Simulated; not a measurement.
# Al20Au7 (Au on 26 % of the Al sites, one arrangement): core-level shifts, part 3 of 3

What do XPS lines of Al20Au7 (Au on 26 % of the Al sites, one arrangement) look like, site by site? Spin–orbit coupling is left out of the bands throughout.

DFT, PBEsol, plane-wave PAW, default files, scalar-relativistic.

So far. Step 3 (Valence states): The largest force component on a free atom is 0.002 eV/Å, so the atoms are at rest for these settings too. At the Fermi level the DOS is 6.41 states/eV a cell, and on the broadened curves Al 3p holds 52 % of the total there.

### 4. Core holes

XPS shifts tell sites apart. Each chosen atom gets a core hole in a self-consistent pass of its own.

input.yaml

```yaml
crystal:
  lattice:
    - [-0.5626566937, 5.8524707429, 5.8409984619]
    - [5.7969793108, -0.4809226366, 5.7592644049]
    - [5.8101334712, 5.7838908463, -0.494076797]
  atoms:
    - { symbol: Au, position: [0.0042077187, 0.0094553449, -0.0101486503] }
    - { symbol: Al, position: [-0.006002665, -0.0056740209, 0.3283233835] }
    - { symbol: Al, position: [0.0098073061, -0.0017340474, 0.6649281188] }
    - { symbol: Al, position: [0.0002564555, 0.3373312585, -0.0046433562] }
    - { symbol: Al_h, position: [-0.001275256, 0.3282246269, 0.3329032396] }
    - { symbol: Al, position: [0.0023941881, 0.3336176809, 0.6638147671] }
    - { symbol: Al, position: [-0.002439282, 0.6752229701, 0.0103135362] }
    - { symbol: Au, position: [-0.0140951837, 0.653563521, 0.35657015] }
    - { symbol: Al_h, position: [-0.0018134833, 0.6735964159, 0.6703471991] }
    - { symbol: Al, position: [0.3338735345, -0.0106297555, 0.0084913944] }
    - { symbol: Al, position: [0.3337375044, 0.0107319477, 0.3393283988] }
    - { symbol: Au, position: [0.3517512073, -0.0398083881, 0.6910174286] }
    - { symbol: Au_h, position: [0.3228887624, 0.3301947183, -0.0071282512] }
    - { symbol: Au_h, position: [0.322777184, 0.3389117086, 0.3474494508] }
    - { symbol: Al, position: [0.3376756664, 0.3145934356, 0.6687348833] }
    - { symbol: Al_h, position: [0.343590791, 0.6375393208, 0.0168062714] }
    - { symbol: Al, position: [0.3231233761, 0.6704627321, 0.3402152938] }
    - { symbol: Al, position: [0.3302916652, 0.6573505935, 0.6701214773] }
    - { symbol: Al, position: [0.6653797584, 0.027967409, -6.70571e-05] }
    - { symbol: Au, position: [0.6638250547, -0.0055996702, 0.3372906182] }
    - { symbol: Al, position: [0.670625048, 0.001078711, 0.668116998] }
    - { symbol: Au_h, position: [0.6785417848, 0.3737477554, -0.0421698463] }
    - { symbol: Al, position: [0.6601140647, 0.3312231466, 0.3154205454] }
    - { symbol: Al, position: [0.661334303, 0.3382515847, 0.6552611352] }
    - { symbol: Al, position: [0.6755442017, 0.6821802991, -0.0067082781] }
    - { symbol: Al, position: [0.6649506539, 0.6626507938, 0.3310790572] }
    - { symbol: Al, position: [0.6689356412, 0.6755499078, 0.6543320925] }
kpoints:
  mp_grid: { grid: [4, 4, 4] }
scf:
  occupations: { method: fermi_dirac, width: 0.08 }
  n_extra_bands: 27
hamiltonian:
  xc: pbesol
  pseudopotentials: { kind: paw }
output:
  forces: true
  core_levels:
    shells: { Al_h: "2p", Au_h: "4f" }
    counted_from: fermi_level
    add_spin: false
```

On the command line:

```bash
$ dft run input.yaml --threads 4 --pin off --max-ram 14336MiB --backend cpu --events-out ev --progress --plain --runs-dir out
```

Numbers of over 12 decimals in the logs are rounded to 6 here.

Log:

```text
[...]
Crystal: 27 atoms, lattice volume = 443.372 Å³
Basis set: ecut = 420 eV, 8647 PW (Γ), exchange–correlation on 120×120×120 points (8 copies of the dense FFT grid, shifted against one another)
Bands: 124, of which v1, the nominal top of the filled ones, is band 97 counted from 1 (96 counted from 0)
Symmetry: 1 space group operations
[...]
k-points: 36 of 64 (time reversal used)
[...]
SCF iter   1: F=—  HF=-101545.415475 eV  |F-HF|=—  |Δ(HF+E_count)|=         —  Δρ=3.06e-3  dr2=7.07e-2  ethr=1.77e-3  ⟨swp⟩=6.2  Hψ=17920  notcnv=0  defer=142
[...]
SCF iter   8: F=-101545.404499 eV  HF=-101545.404499 eV  |F-HF|=2.15e-9  |Δ(HF+E_count)|=   3.15e-8  Δρ=9.19e-7  dr2=4.56e-9  ethr=5.18e-11  ⟨swp⟩=3.0  Hψ=11605  notcnv=0
SCF 1 converged in 8 iterations: F = -101545.404499 eV  dr2 = 4.56e-9
[...]
── core hole 1/6: 2p of Al_h 4 ──
── 2p of Al_h 4: 73.093 eV over the cell without the hole, in 10 iterations ──
── core hole 2/6: 2p of Al_h 8 ──
── 2p of Al_h 8: 72.844 eV over the cell without the hole, in 10 iterations ──
── core hole 3/6: 4f of Au_h 12 ──
── 4f of Au_h 12: 86.122 eV over the cell without the hole, in 11 iterations ──
── core hole 4/6: 4f of Au_h 13 ──
── 4f of Au_h 13: 86.136 eV over the cell without the hole, in 11 iterations ──
── core hole 5/6: 2p of Al_h 15 ──
── 2p of Al_h 15: 73.212 eV over the cell without the hole, in 10 iterations ──
── core hole 6/6: 4f of Au_h 21 ──
── 4f of Au_h 21: 86.329 eV over the cell without the hole, in 10 iterations ──
SCF converged after 8 iterations
Free energy (F): -101545.404499 eV
[...]
Internal energy: -101545.258744 eV  (E = F + TS)
E sigma→0 (E₀):  -101545.331622 eV
Entropy (-TS):   -0.145755 eV (-5.398 meV/atom)
Fermi energy:    11.763017 eV
[...]
--- Forces (eV/Å), atoms counted from 1 ---
  atom   1  Au      -0.00087279    -0.00034272    -0.00126256
  atom   2  Al       0.00012236     0.00022378     0.00054467
  atom   3  Al      -0.00131812    -0.00073639     0.00012525
  atom   4  Al      -0.00044519     0.00041255     0.00018790
  atom   5  Al_h    -0.00130376    -0.00000198     0.00124459
  atom   6  Al       0.00034268     0.00047756     0.00048155
  atom   7  Al      -0.00032215     0.00030006    -0.00216598
  atom   8  Au       0.00070448    -0.00097668     0.00066458
  atom   9  Al_h    -0.00049321    -0.00072693     0.00021922
  atom  10  Al       0.00088783     0.00007359     0.00080071
  atom  11  Al      -0.00062149    -0.00069819     0.00042747
  atom  12  Au      -0.00009124    -0.00057205     0.00098388
  atom  13  Au_h    -0.00001273     0.00075415    -0.00051201
  atom  14  Au_h     0.00056530     0.00019419    -0.00034324
  atom  15  Al       0.00120579     0.00128928    -0.00080908
  atom  16  Al_h    -0.00039739    -0.00004968    -0.00009064
  atom  17  Al       0.00035094    -0.00040694     0.00085793
  atom  18  Al      -0.00023069     0.00068183     0.00012205
  atom  19  Al       0.00052695    -0.00085620    -0.00125762
  atom  20  Au       0.00024879     0.00188394    -0.00042363
  atom  21  Al       0.00045942     0.00032147    -0.00003701
  atom  22  Au_h    -0.00044149    -0.00066074    -0.00064911
  atom  23  Al      -0.00043263    -0.00105170     0.00097334
  atom  24  Al       0.00080195     0.00011561    -0.00046320
  atom  25  Al       0.00015242     0.00085584    -0.00010953
  atom  26  Al       0.00004375    -0.00007763     0.00042211
  atom  27  Al       0.00058302    -0.00044402     0.00008421
  max |Σ_I F_I| component: 1.80e-5 eV/Å
--- Band table (eV; the first three rows and the last of 36) ---
  k-point 0: bands = [... 93 lower, 11.4064, 11.4491, 11.5376, 11.6777, 11.7869, 12.0378, 12.1661, 12.5520, ... 23 higher]
  k-point 1: bands = [... 93 lower, 10.9180, 11.2454, 11.4664, 11.5437, 12.0332, 12.2113, 12.3485, 12.4094, ... 23 higher]
  k-point 2: bands = [... 93 lower, 11.1165, 11.2226, 11.7738, 11.9622, 12.0076, 12.1741, 12.2430, 12.4585, ... 23 higher]
  k-point 35: bands = [... 93 lower, 10.5497, 10.8996, 10.9608, 11.0817, 11.2363, 11.5313, 11.6280, 11.6993, ... 23 higher]
--- Core levels from the Fermi level (as output.core_levels.counted_from types it; a hole's nearest image at 8.2 Å) ---
  the holes have no spin, as output.core_levels.add_spin types it
  atom         alike  shell      binding/eV   shift/eV difference/eV images/eV   SCF
  Al_h 4           1     2p          73.093     +0.000        73.093         –    10
  Al_h 8           1     2p          72.844     -0.250        72.844         –    10
  Au_h 12          1     4f          86.122     +0.000        86.122         –    11
  Au_h 13          1     4f          86.136     +0.014        86.136         –    11
  Al_h 15          1     2p          73.212     +0.118        73.212         –    10
  Au_h 21          1     4f          86.329     +0.207        86.329         –    10
  the dataset of Al_h with a 2p hole: scattering error 0.001 eV (0.004 eV in the local channel); free atom: scalar-relativistic, large and small components
  the two lines of Al_h's 2p: 2p1/2 +0.276 eV and 2p3/2 -0.138 eV off its levels, 1 : 2 in strength
  the dataset of Au_h with a 4f hole: scattering error 0.003 eV; free atom: scalar-relativistic, large and small components
  the two lines of Au_h's 4f: 4f5/2 +2.084 eV and 4f7/2 -1.563 eV off its levels, 3 : 4 in strength
```

Run time: 13 min. Hardware: 4 threads of Intel Xeon at 2.50GHz (Skylake/Cascade Lake), shared host; peak memory 2.4 GiB; 50 min of CPU time.

Each level is the free energy with the hole less that without it. The electron goes to the Fermi level, so the difference is a binding energy from E_F. The hole's nearest image is 8.2 Å away, and the holes carry no spin, so absolute levels are rough.

| atom | region | shell | level (eV) | shift (eV) | j lines (eV) | doubts |
| --- | --- | --- | --- | --- | --- | --- |
| Al5 | - | 2p | 73.09 | -0.12 | 73.37 / 72.96 | - |
| Al9 | - | 2p | 72.84 | -0.37 | 73.12 / 72.71 | - |
| Au13 | - | 4f | 86.12 | -0.21 | 88.21 / 84.56 | - |
| Au14 | - | 4f | 86.14 | -0.19 | 88.22 / 84.57 | - |
| Al16 | - | 2p | 73.21 | +0.00 | 73.49 / 73.07 | - |
| Au22 | - | 4f | 86.33 | +0.00 | 88.41 / 84.77 | - |

Levels of p, d and f shells are means over their two j lines, weighted by degeneracy; the splitting comes from the atom's own solve. Shifts count from the last listed atom of each element.

The Al 2p lines of the listed atoms alone (other atoms of the cell aren't counted), as Gaussians 0.3 eV wide, no depth weighting. The intensity by Al 2p level; read off at these points:

| Al 2p level (eV) | intensity (%) |
| --- | --- |
| 72.00 | 0 |
| 72.20 | 0.0174 |
| 72.40 | 2.57 |
| 72.60 | 32.9 |
| 72.80 | 60.9 |
| 73.00 | 98.0 |
| 73.04 | 100.0 |
| 73.20 | 64.0 |
| 73.40 | 43.3 |
| 73.60 | 19.7 |
| 73.80 | 1.20 |
| 74.00 | 0.00735 |

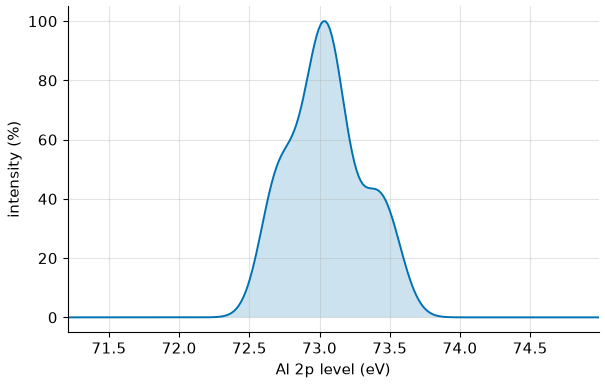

Intensity, plotted against Al 2p level.

The Au 4f lines of the listed atoms alone (other atoms of the cell aren't counted), as Gaussians 0.8 eV wide, no depth weighting. Table of intensity by Au 4f level; read off at these points:

| Au 4f level (eV) | intensity (%) |
| --- | --- |
| 83.50 | 0.543 |
| 84.00 | 20.1 |
| 84.50 | 93.4 |
| 84.64 | 99.9 |
| 85.00 | 58.0 |
| 85.50 | 4.96 |
| 86.00 | 0.0575 |
| 86.50 | 2.4e-4 |
| 87.00 | 0.0941 |
| 87.50 | 6.45 |
| 88.00 | 55.0 |
| 88.28 | 75.0 |
| 88.50 | 61.5 |
| 89.00 | 9.43 |
| 89.50 | 0.198 |

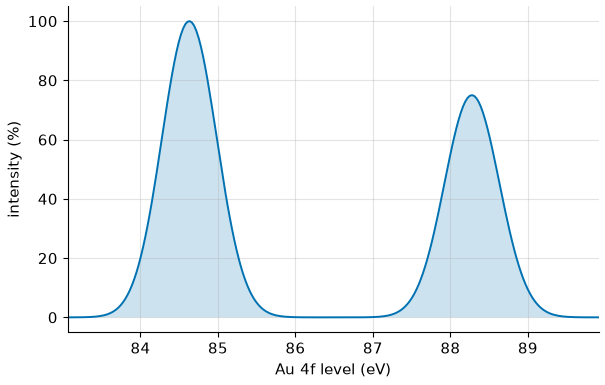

Intensity against Au 4f level.

### 5. What came out

| Quantity | Value |
| --- | --- |
| spread of the Al level over the listed sites | 0.37 eV |
| spread of the Au level over the listed sites | 0.21 eV |
| strongest listed peak within 13 eV of the zero, at 1486.7 eV | 5.8 eV binding, mostly Au 5d |
| strongest listed peak within 13 eV of the zero, at 21.2 eV | 5.8 eV binding, mostly Au 5d |
| Au 5d centre of the filled part | -5.48 eV (9.6 states an atom) |

Over the listed sites the core levels spread as follows: Al 0.37 eV and Au 0.21 eV. Among the sites run, the most bound Al 2p level is that of Al16, bonded to 5 Al and 4 Au; the least bound, 0.37 eV shallower, that of Al9, bonded to 10 Al and 1 Au. Among the sites run, the most bound Au 4f level is that of Au22, bonded to 8 Al and 4 Au; the least bound, 0.21 eV shallower, that of Au13, bonded to 10 Al and 2 Au. At 21.2 eV the valence spectrum has its highest listed peak within 10.8 eV at 5.8 eV (Au 5d). At 1486.7 eV the valence spectrum has its highest listed peak within 12.7 eV at 5.8 eV (Au 5d). The shell named is the one with most of the intensity, cross sections included, not always the one with most states there. Semilocal functionals put filled localised shells such as Au 5d too near the top of the filled states. Spin–orbit coupling is left out, which matters for the heavy atoms here. Shifts mix charge transfer, volume and screening, so their sign doesn't give the direction of charge flow by itself.

[Logs are printed without paths, hosts, clocks, repeated set-up lines and the standing remarks that a program may print on its own settings, such as how far it seeks lower states.]

[Hosts, paths, dates, database ids (printed as entryN), source tags and the programs' standing remarks are cut or masked in the printed files.]

[Maps of the electrostatic potential energy from the program leave out the sawtooth potential of an applied field or a dipole correction, so their vacuum need not be flat; work functions include it.]
